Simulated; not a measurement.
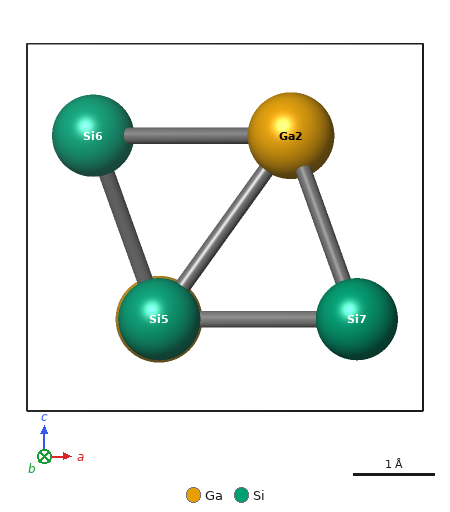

This is the input geometry for a relaxation of solid GaSi3 (built on the Ni3Sn (D0_19)_194 type). Style: ball-and-stick. Shown: the cell of the calculation, along the b axis.

Case: Ni3Sn (D0_19) type (P6_3/mmc, No. 194).

Level of theory: DFT PBE, scalar-relativistic, plane waves, PAW.

The input:
```yaml
crystal:
  lattice:
    - [5.6635492971, 0.0, 0.0]
    - [-2.8317746485, 4.9047775668, 0.0]
    - [0.0, 0.0, 4.545872153]
  atoms:
    - { symbol: Ga, position: [0.3333333333, 0.6666666667, 0.25] }
    - { symbol: Ga, position: [0.6666666667, 0.3333333333, 0.75] }
    - { symbol: Si, position: [0.833, 0.666, 0.25] }
    - { symbol: Si, position: [0.167, 0.833, 0.75] }
    - { symbol: Si, position: [0.334, 0.167, 0.25] }
    - { symbol: Si, position: [0.167, 0.334, 0.75] }
    - { symbol: Si, position: [0.833, 0.167, 0.25] }
    - { symbol: Si, position: [0.666, 0.833, 0.75] }
basis:
  ecutwfc: 420
kpoints:
  mp_grid: { grid: [12, 12, 8] }
hamiltonian:
  xc: pbe
scf:
  occupations: { method: gaussian, width: 0.1 }
output:
  forces: true
  stress: true
  eigenvalues: true
relax:
  adjacent_minimum: "off"
  f_tol: 0.01
  max_steps: 80
  cell: { stress_tol: 0.05 }
```

Launched with:
```bash
dft run input.yaml --threads 1 --pin off --max-ram 2560MiB --backend cpu --events-out ev --progress --plain --runs-dir out
```

What does the optimiser find from here?

Answer. The largest moves relative to the cell, 0.061 Å, are those of Si3, Si4, Si5, Si6, Si7 and Si8. Si7 goes along [1 −1 0]. Ga stays in place. The volume changes by −0.6 %, with a = b 5.664 → 5.514 Å (−2.6 %), c 4.546 → 4.766 Å (+4.8 %). Near-neighbour distances that change, for instance: Ga1–Si4 2.798 → 2.898 Å, Ga1–Si3 2.832 → 2.757 Å. Among the angles between lasting bonds that change: Ga1–Si7–Ga1 179.9° → 177.6°. The space group stays P6_3/mmc (No. 194). Over 8 accepted moves (11 points after the start) the energy falls by 10.4 meV per atom. The largest force component goes from 0.23 to 0.0001 eV/Å. Pressure: −0.95 GPa at the start and 0.00 GPa at the end. The line search rejected the trial step at point 4 of the run, counted from 0. At 2 points the geometry stayed and the basis and grid were re-selected for the new cell (energy shift of less than 0.05 meV per atom at most each time).

Final geometry:

```xyz
8
Lattice="5.5137 0.0000 0.0000 -2.7568 4.7750 0.0000 0.0000 0.0000 4.7659" Properties=species:S:1:pos:R:3 pbc="T T T"
Ga    0.0000    3.1833    1.1915
Ga    2.7568    1.5917    3.5745
Si    2.7568    3.2409    1.1915
Si   -1.4283    4.0079    3.5745
Si    1.3285    0.7670    1.1915
Si    0.0000    1.5341    3.5745
Si    4.1851    0.7670    1.1915
Si    1.4283    4.0079    3.5745
```

The end point in the same view:

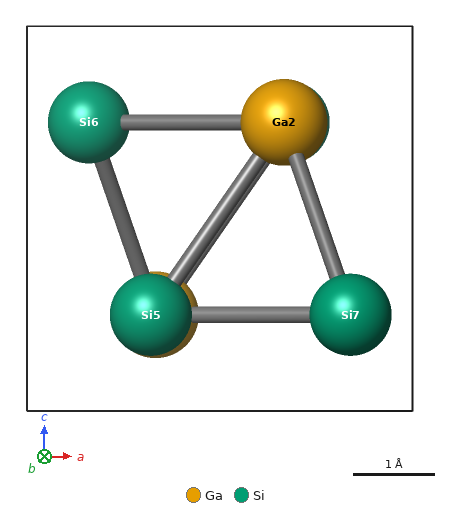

Time and hardware: the PBE cell relaxation behind this (8 atoms in its input) took 5.8 min of wall time on one thread of Arm Neoverse V1, with a peak memory of 0.58 GiB. The host was shared, and the program was a development build.
